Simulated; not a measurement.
**From PBEsol to G0W0: BeS (honeycomb bilayer)**

Wanted: the fundamental gap of BeS (honeycomb bilayer) with a many-body correction, and what it costs.

Calculated with an electronic-structure code; PBEsol, then G0W0 on it, plane waves, PAW.

## Step 1: The structure

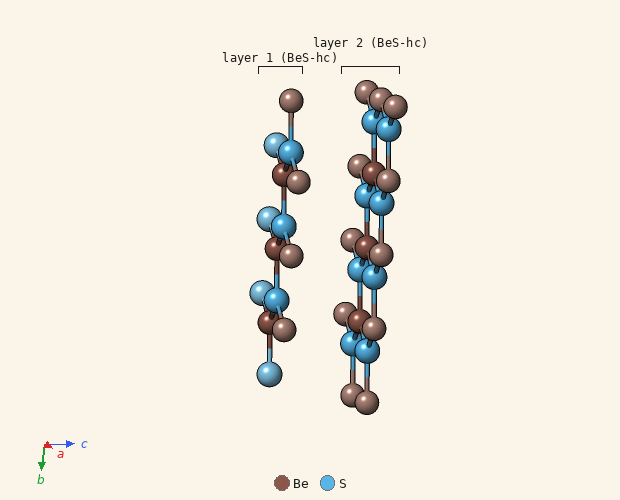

The cell as given, from the side, with the c axis across the page (beryllium brown, sulfur blue). 1×3×1 cells are drawn. Some periodic images of atoms are drawn too.

The cell holds 4 atoms: 2 Be and 2 S. Cell: a = 3.425 Å, b = 3.425 Å, c = 30.200 Å, α = 90.0°, β = 90.0°, γ = 120.0°. Regions: layer 1 (BeS-hc), 2 atoms (1 Be and 1 S); layer 2 (BeS-hc), 2 atoms (1 Be and 1 S). Vacuum lies along c.

The structure was relaxed with PBEsol-D3(BJ). The runs that relaxed it are not among those shown. The default PAW set here is soft_2. Its files were made with PBE. The Coulomb interaction is cut off across the vacuum.

## Step 2: The PBEsol band structure

The cheap functional maps the bands first; the places of the edges decide which points the dearer methods must see.

This step: DFT, PBEsol, plane waves, PAW.

Contents of input.yaml:

```yaml
crystal:
  lattice:
    - [3.4246351979, 0.0, 0.0]
    - [-1.712317599, 2.9658210801, 0.0]
    - [0.0, 0.0, 30.2]
  atoms:
    - { symbol: Be, position: [0.3333333333, 0.6666666667, 0.4425510562] }
    - { symbol: S, position: [0.6666666667, 0.3333333333, 0.4420772014] }
    - { symbol: Be, position: [0.3333333333, 0.6666666667, 0.5574489438] }
    - { symbol: S, position: [0.0, 0.0, 0.5579227986] }
  periodic: [true, true, false]
kpoints:
  mp_grid: { grid: [6, 6, 1] }
  band_path:
    path:
      - [0, 0, 0]
      - [0.5, 0, 0]
      - [0.3333333333333, 0.3333333333333, 0]
      - [0, 0, 0]
    npoints: 10
hamiltonian:
  xc: pbesol
scf:
  occupations: { method: fermi_dirac, width: 0.02 }
  n_extra_bands: 5
output:
  eigenvalues: true
  write_density: true
  write_potential: true
  elf: true
  volumetric_format: npy
```

Started as:

```bash
$ dft run input.yaml --threads 4 --pin off --max-ram 17510MiB --backend cpu --events-out ev --progress --plain --runs-dir out
```

Numbers of over 12 decimals in the logs are rounded to 6 here.

Log:

```text
scf.n_extra_bands = 5 over 8 filled bands (N_el = 16.0): the run solves 13 bands
Engine: dft, aarch64-unknown-linux-gnu
Pseudopotentials: kind: paw
Pseudopotential: Be, paw, valence charge 2, recommended cutoff 420 eV (normal), Be.paw
Pseudopotential: S, paw, valence charge 6, recommended cutoff 420 eV (normal), S.paw
Functional definition: PBEsol
  exchange = pbesol_x
  correlation = pbesol_c
Crystal: 4 atoms, lattice volume = 306.737 Å³
Basis set: ecut = 420 eV, 6005 PW (Γ)
Bands: 13, of which v1, the nominal top of the filled ones, is band 8 counted from 1 (7 counted from 0)
Symmetry: 12 space group operations
Space group: P-3m1 (ITA 164), of the structure as read, at distance tolerance 6.7e-5 Å
k-points: 7 of 36
Non-local potential: Be, projectors of the file, l = 0: 2, l = 1: 2, l = 2: 1
Non-local potential: S, projectors of the file, l = 0: 2, l = 1: 2, l = 2: 2
PAW form: soft (Blöchl's): semilocal exchange-correlation on the pseudo side does not see the compensation charge
PAW frozen core: Be, regenerated for the run's functional, and the local potential with it (the file was generated under x = pbe(κ = 0.804, μ = 0.219515), c = pbe(β = 0.066725))
PAW frozen core: S, regenerated for the run's functional, and the local potential with it (the file was generated under x = pbe(κ = 0.804, μ = 0.219515), c = pbe(β = 0.066725))
PAW one-centre angular grid: Be, 110 points (default); XC on 64 Gauss nodes
PAW one-centre angular grid: S, 110 points (default); XC on 64 Gauss nodes
Initial density: superposition of atomic densities (neutral atoms: chi_scale 0, normalization atom), corrected by the library's trained network
Initial wavefunctions: pseudopotential atomic-orbital guess
Functional: x = pbesol(κ = 0.804, μ = 0.123457), c = pbesol(β = 0.046)
SCF iter   1: F=—  HF=-1953.759283 eV  |F-HF|=—  |Δ(HF+E_count)|=         —  Δρ=2.02e-3  dr2=3.48e-2  ethr=1.77e-3  ⟨swp⟩=15.3  Hψ=1047  notcnv=0
preconditioner: auto → none  [insulator: Δε(μ)=3.618 eV  Ē_g=10.676 eV  σ=0.020 eV  W_gap=1.00  n_scr=16 (ndim 8)  ℏωp=8.5 eV  f_vac=0.737  D(μ)=0.00/eV (n_scr^D=0)  ε∞_Penn≈1.6]
SCF iter   2: F=—  HF=-1953.750760 eV  |F-HF|=—  |Δ(HF+E_count)|=   8.52e-3  Δρ=8.17e-4  dr2=5.89e-3  ethr=2.18e-4  ⟨swp⟩=3.7  Hψ=267  notcnv=0  defer=7
SCF iter   3: F=—  HF=-1953.750080 eV  |F-HF|=—  |Δ(HF+E_count)|=   6.80e-4  Δρ=4.19e-4  dr2=1.96e-3  ethr=3.68e-5  ⟨swp⟩=3.0  Hψ=196  notcnv=0  defer=7
SCF iter   4: F=—  HF=-1953.749785 eV  |F-HF|=—  |Δ(HF+E_count)|=   2.95e-4  Δρ=1.71e-4  dr2=1.22e-4  ethr=1.23e-5  ⟨swp⟩=2.9  Hψ=166  notcnv=0  defer=7
SCF iter   5: F=—  HF=-1953.749888 eV  |F-HF|=—  |Δ(HF+E_count)|=   1.03e-4  Δρ=3.44e-5  dr2=3.32e-6  ethr=7.60e-7  ⟨swp⟩=3.0  Hψ=164  notcnv=0  defer=7
SCF iter   6: F=—  HF=-1953.749904 eV  |F-HF|=—  |Δ(HF+E_count)|=   1.53e-5  Δρ=6.27e-6  dr2=1.01e-7  ethr=2.08e-8  ⟨swp⟩=2.7  Hψ=179  notcnv=0  defer=7
SCF iter   7: F=-1953.749904 eV  HF=-1953.749904 eV  |F-HF|=1.20e-9  |Δ(HF+E_count)|=   2.40e-7  Δρ=7.04e-7  dr2=2.49e-9  ethr=6.25e-10  ⟨swp⟩=13.4  Hψ=578  notcnv=0
SCF 1 converged in 7 iterations: F = -1953.749904 eV  dr2 = 2.49e-9
  greatest PAW one-centre occupation: 0.846 electrons in one spin orbital (limit 2), on the S atom at site 3 (counted from 0), in its partial waves of l = 0
NSCF: frozen V_eff on 31 k-points
WARN: The output density's exchange-correlation potential varies sharply where the density is thin. Do not read a vacuum level from v_tot or v_xc, or from such a field of the output density. On a cell that repeats whose density bears no net charge and no dipole along the vacuum's axis use v_es (v_loc + v_h of the components); under efield.dipole_correction with no amplitude use v_es + v_field, which holds any externa [...]
SCF converged after 7 iterations
Free energy (F): -1953.749904 eV
Harris-Foulkes:  -1953.749904 eV  (|F-HF|=1.20e-9)
Internal energy: -1953.749904 eV  (E = F + TS)
E sigma→0 (E₀):  -1953.749904 eV
Fermi energy:    -4.688340 eV
--- Per-component energies (eV) ---
  E_band       = -175.420511
  E_kinetic    = 254.587730
  E_local      = -12760.814572  (includes V_loc(G=0)·N_el)
  E_nonlocal   = 66.555484
  E_hartree    = 6246.184054
  E_xc         = -230.618635
  E_vxc        = -215.150766  (∫ρ·V_xc dr)
  E_paw        = -1283.182732  (= ΣΔE_a)
  E_vpaw       = -12.963992  (= ΣTr[D̂ρ^β])
  E_aug_tail   = 0.000002  (compensation charges beyond the density's cutoff)
  E_ewald      = 5753.395805
  E_core_change = 0.142961  (= ΣΔE_core)
  E_smearing   = -0.000000  (= −TS)
  E_closure    = 0.000000  (closes the sum)
  Σ components = -1953.749904   (vs F -1953.749904, Δ=0.00e0)
--- Band table (eV; the first three rows and the last of 7) ---
  k-point 0: bands = [... 4 lower, -7.0268, -7.0268, -7.0254, -7.0254, -1.5295 (-1.5295°), -0.6110 (-0.6131°), 0.0382, 0.0382, ... 1 higher]
  k-point 1: bands = [... 4 lower, -8.2237, -7.6402, -7.5336, -7.4437, -1.0291 (-1.0291°), -0.5436 (-0.5436°), -0.1572 (-0.1586°), -0.0097, ... 1 higher]
  k-point 2: bands = [... 4 lower, -8.2588, -8.1337, -7.9603, -6.9678, -1.6117, -1.1072, -0.7558, -0.2946, ... 1 higher]
  k-point 6: bands = [... 4 lower, -10.4028, -10.0892, -6.5369, -6.5369, -2.8555, -1.0664, 1.4772, 1.4772, ... 1 higher]
  ° read free of the cell's end (the report's vacuum.weakly_bound_levels)
```

The job ended after 1.7 s (4 threads of Arm Neoverse V1, shared host; peak memory 0.48 GiB; 6 s of CPU time).

Numbers from this step:

```
filled bands                    : 8
gap                             : 3.624 eV
valence top at                  : k = (0.300, 0.300, 0.000)
conduction bottom at            : K
least direct gap                : 3.668 eV
cell height                     : 30.20 Å
thickness between outer atoms   : 3.499 Å
ionisation potential (top face) : 6.480 eV
electron affinity (top face)    : 2.856 eV
```

The gap is indirect, with the least direct gap 0.04 eV higher.

The electronic bands at the labelled points (eV, zero at the top of the highest nominally filled band; v1 is the highest filled band, c1 the lowest empty one):

```csv
point,v4,v3,v2,v1,c1,c2,c3,c4
Γ,-0.55,-0.55,-0.55,-0.55,4.95,5.87,6.52,6.52
M,-2.07,-1.94,-0.52,-0.26,3.78,4.83,5.29,5.77
K,-3.92,-3.61,-0.06,-0.06,3.62,5.41,7.96,7.96
Γ,-0.55,-0.55,-0.55,-0.55,4.95,5.87,6.52,6.52
```

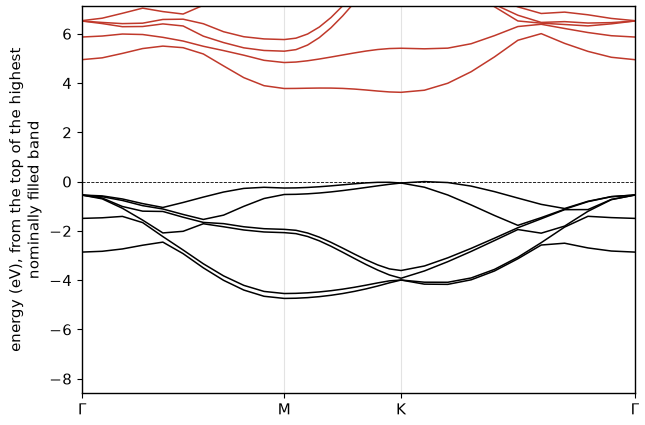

Electronic bands along the path; lines of filled and empty bands in two colours.

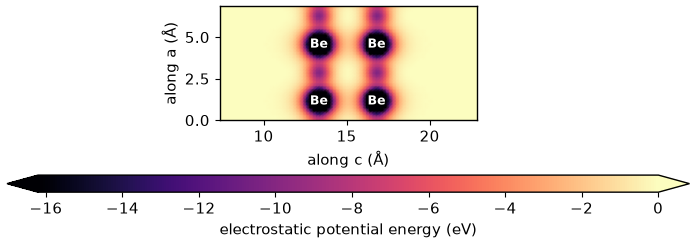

Electrostatic potential energy in the ca plane at fractional y = 0.667, with atoms of Be within 0.2 Å of it. With pseudopotentials it is smooth inside the atoms' cores, unlike the true potential. The far vacuum is left out of the map.

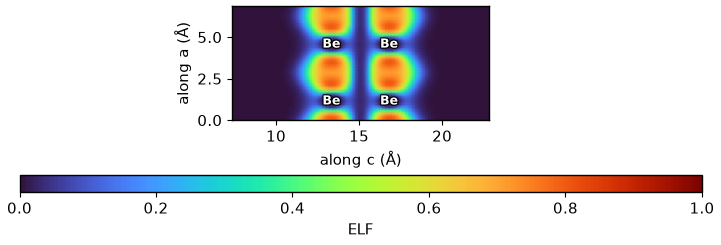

ELF in the ca plane at fractional y = 0.667, with atoms of Be within 0.2 Å of it. It is the smooth field of the valence electrons, not physical close to the nuclei. The far vacuum is left out of the map.

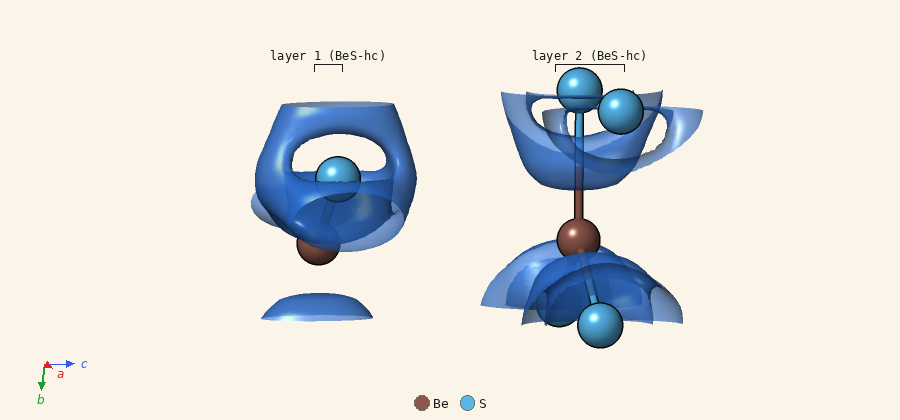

Surface of ELF = 0.85. Bonds to atoms that aren't drawn are left out.

## Step 3: G0W0 on the 6×6×1 mesh

G0W0 replaces the xc potential by the self-energy, built once from these orbitals. Only a window of levels is corrected, while the sums run over the empty bands that the input names.

This step: G0W0 on PBEsol, plane waves, PAW.

input.yaml, the sections that differ from step 2:

```yaml
kpoints:
  mp_grid: { grid: [6, 6, 1] }
scf:
  occupations: { method: fixed }
  convergence: { dr2_threshold: 1.0e-10 }
gw:
  n_empty_bands: 452
  ecut_chi: 75.0
  qp_bands: [v2, c2]
  qp_kpoints: band_edges
  screening: { model: contour_deformation }
# crystal, hamiltonian: as in step 2
# output: removed
```

Log:

```text
[...]
Crystal: 4 atoms, lattice volume = 306.737 Å³
Basis set: ecut = 420 eV, 6005 PW (Γ)
Bands: 12, of which v1, the nominal top of the filled ones, is band 8 counted from 1 (7 counted from 0)
Symmetry: 12 space group operations
[...]
k-points: 7 of 36
[...]
SCF iter   1: F=—  HF=-1953.759008 eV  |F-HF|=—  |Δ(HF+E_count)|=         —  Δρ=2.02e-3  dr2=3.52e-2  ethr=1.77e-3  ⟨swp⟩=7.1  Hψ=629  notcnv=0  defer=16
[...]
SCF iter   9: F=-1953.749904 eV  HF=-1953.749904 eV  |F-HF|=3.18e-12  |Δ(HF+E_count)|=  1.30e-10  Δρ=1.76e-8  dr2=1.29e-12  ethr=1.00e-12  ⟨swp⟩=31.1  Hψ=881  notcnv=0
the search or the solves at the SCF's close seem to have found levels that the self-consistency loop had missed (the run counts 1). By its estimate they hold under 1e-12 electrons; where the run keeps them, the occupations were computed again with them
SCF 1 converged in 9 iterations: F = -1953.749904 eV  dr2 = 1.29e-12
[...]
NSCF: frozen V_eff on 7 k-points
G₀W₀ screening: q 1/7
[... further progress lines ...]
SCF converged after 9 iterations
Free energy (F): -1953.749904 eV
[...]
Internal energy: -1953.749904 eV  (E = F + TS)
E sigma→0 (E₀):  -1953.749904 eV
Fermi energy:    -6.536840 eV
[...]
--- Band table (eV; the first three rows and the last of 7) ---
  k-point 0: bands = [... 4 lower, -7.0267, -7.0267, -7.0253, -7.0253, -1.5294 (-1.5294°), -0.6108, 0.0382, 0.0382]
  k-point 1: bands = [... 4 lower, -8.2236, -7.6401, -7.5335, -7.4436, -1.0290 (-1.0290°), -0.5435 (-0.5436°), -0.1571, -0.0096]
  k-point 2: bands = [... 4 lower, -8.2588, -8.1336, -7.9602, -6.9677, -1.6116, -1.1072, -0.7557, -0.2945]
  k-point 6: bands = [... 4 lower, -10.4027, -10.0892, -6.5368, -6.5368, -2.8555, -1.0663, 1.4773, 1.4773]
  ° read free of the cell's end (the report's vacuum.weakly_bound_levels)
--- G₀W₀: contour deformation, 6 samples at zero and on the imaginary axis and 2 off it, 36 q-points, 452 empty bands' worth ---
  eigenvalues of the whole cell's RPA ε∞ on this k-mesh (on a slab, of 1 + 4πα/V) = 1.1568, 1.8629, 1.8629; static W/v taken at q = 0 is 0.675449
  bands read: the sum over 460 bands ends inside a degenerate multiplet in 1 slot, whose members it reads at an even weight; the widest, k=0: bands 460 to 461 (counted from 1) at 1/2 each
  gw.qp_kpoints: band_edges: 6 of 7 stored k-points solved, in 1 pass; an edge of the gap read off the rows below is read off those points alone
    valence top: of the k-points left out ik 4 came nearest to being solved in a further pass, in band 8 (counted from 1, as in the quasiparticle table): it holds the edge there only if its correction is more favourable than any solved in that band by at least 0.579 eV; those differ by 0.065 eV
    conduction bottom: of the k-points left out ik 4 came nearest to being solved in a further pass, in band 10 (counted from 1, as in the quasiparticle table): it holds the edge there only if its correction is more favourable than any solved in that band by at least 2.197 eV; those differ by 0.738 eV
    ik  band        ε_KS         Σx   Σc(E_QP)       V_xc       Z   E_QP_lin       E_QP  E_QP is
     0     7     -7.0253   -18.6952     1.9966   -15.5285  0.7819    -8.2157    -8.1953  root
     0     8     -7.0253   -18.6952     1.9966   -15.5285  0.7819    -8.2157    -8.1953  root
     0     9     -1.5294    -3.8839    -2.7886    -7.3489  0.8404    -0.8472    -0.8530  root
     0    10     -0.6108    -2.2834    -1.8446    -4.5767  0.8772    -0.1599    -0.1621  root
     1     7     -7.5335   -18.4385     2.1209   -15.1138  0.7774    -8.7606    -8.7373  root
     1     8     -7.4436   -18.5292     2.0998   -15.2359  0.7781    -8.6597    -8.6371  root
     1     9     -1.0290    -4.3419    -3.0380    -8.2275  0.8295    -0.1716    -0.1815  root
     1    10     -0.5435    -5.5789    -3.5184   -10.2843  0.8105     0.6651     0.6434  root
     2     7     -7.9602   -15.9506     2.3157   -12.3393  0.7532    -9.3004    -9.2559  root
     2     8     -6.9677   -16.8675     2.0561   -13.5765  0.7655    -8.2325    -8.2026  root
     2     9     -1.6116    -5.4285    -3.5736   -10.0106  0.7986    -0.5868    -0.6033  root
     2    10     -1.1072    -5.5303    -3.6109   -10.2747  0.8054     0.0458     0.0262  root
     3     7     -7.0027   -16.9935     2.1019   -13.6398  0.7648    -8.2858    -8.2545  root
     3     8     -6.7409   -16.8051     1.9318   -13.6722  0.7686    -7.9686    -7.9421  root
     3     9     -2.7010    -4.9587    -3.2925    -9.1676  0.8072    -1.7733    -1.7846  root
     3    10     -1.6462    -4.3826    -3.5439    -8.9389  0.8056    -0.6179    -0.6339  root
     5     7     -7.1783   -16.5088     2.0691   -13.1904  0.7640    -8.4600    -8.4276  root
     5     8     -6.6045   -17.2230     1.9602   -14.0600  0.7689    -7.8333    -7.8073  root
     5     9     -2.3939    -4.9568    -3.4131    -9.3101  0.8023    -1.4408    -1.4537  root
     5    10     -1.1528    -4.3027    -3.6685    -8.9878  0.7983    -0.1178    -0.1363  root
     6     7     -6.5368   -17.3564     1.9572   -14.1964  0.7694    -7.7655    -7.7397  root
     6     8     -6.5368   -17.3564     1.9572   -14.1964  0.7694    -7.7655    -7.7397  root
     6     9     -2.8555    -4.2114    -3.4389    -8.5723  0.8057    -1.9217    -1.9335  root
     6    10     -1.0663    -4.0789    -3.8917    -9.0150  0.7903    -0.0004    -0.0220  root
```

The job ended after 94 s (4 threads; peak memory 2.5 GiB).

This step gave:

| Quantity | Value |
| --- | --- |
| bands summed | 460 |
| plane waves in the screening matrix | 481 |
| q-points in the mesh | 36 |
| G0W0 gap on the mesh | 5.806 eV |
| k of the valence top | 0.3333, 0.3333, 0 |
| k of the conduction bottom | 0.3333, 0.3333, 0 |
| starting gap on the mesh | 3.681 eV |
| Z at the valence top | 0.7694 |
| Z at the conduction bottom | 0.8057 |
| least direct G0W0 gap on the computed points | 5.806 eV |

The gap on the mesh goes from 3.68 eV to 5.81 eV, a correction of +2.12 eV. Between the two edge states, bare exchange in place of the xc potential would open the gap by 7.52 eV, and correlation takes back 5.40 eV. The start differs from the 3.62 eV found before because this mesh misses an edge.

(Continued in part 2 of 2.)

[Paths, hosts, dates, memory and timing lines, banners, echoed tables and standing remarks are left out of the program output.]

[Logs are printed without paths, hosts, clocks, repeated set-up lines and the standing remarks that a program may print on its own settings, such as how far it seeks lower states.]

[Runs of the session that timed out or met a known fault of the program may be left out.]

[Cells called generated may have been cut or substituted from an entry of the Crystallography Open Database or the Materials Project.]

[Hosts, paths, dates, database ids (printed as entryN), source tags and the programs' standing remarks are cut or masked in the printed files.]
